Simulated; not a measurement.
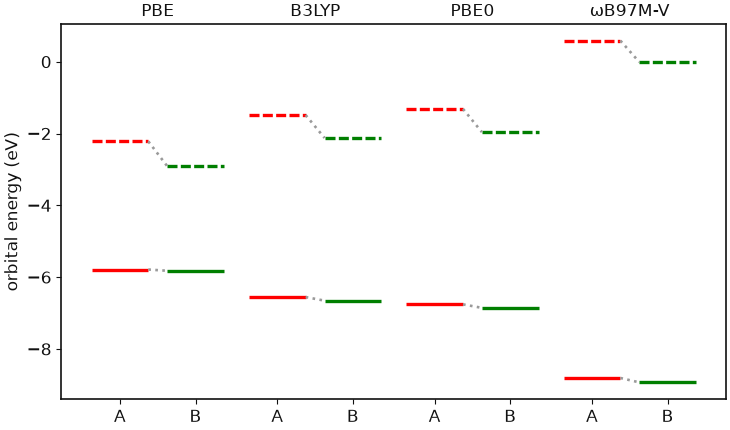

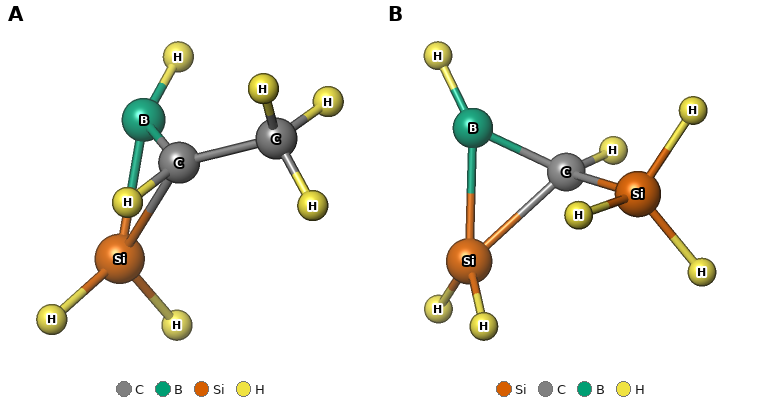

One change: A, C₂H₇BSi (SMILES C[C@H]1B[SiH2]1), becomes B, CH₇BSi₂ (SMILES [SiH3][C@@H]1B[SiH2]1). CH₃ on C is replaced by SiH₃. HOMO (solid) and LUMO (dashed) computed in def2-TZVPP at PBE0-D4/def2-TZVP geometries, both minima by their frequencies, gas phase. Empty levels above zero depend strongly on the basis.

What does the change do to HOMO and LUMO?

Answer. PBE: the HOMO falls by 0.03 eV, the LUMO falls by 0.69 eV, and the separation goes from 3.57 to 2.91 eV. B3LYP: the HOMO falls by 0.10 eV, the LUMO falls by 0.64 eV, and the separation goes from 5.07 to 4.53 eV. PBE0: the HOMO falls by 0.10 eV, the LUMO falls by 0.65 eV, and the separation goes from 5.44 to 4.89 eV. ωB97M-V: the HOMO falls by 0.12 eV, the LUMO falls by 0.60 eV, and the separation goes from 9.40 to 8.92 eV.

Do the functionals agree on the effect?

Answer. They agree on the direction for both levels; the HOMO shift lies between −0.12 and −0.03 eV and the LUMO shift between −0.69 and −0.60 eV, while the separations themselves differ by up to 6.0 eV between functionals.
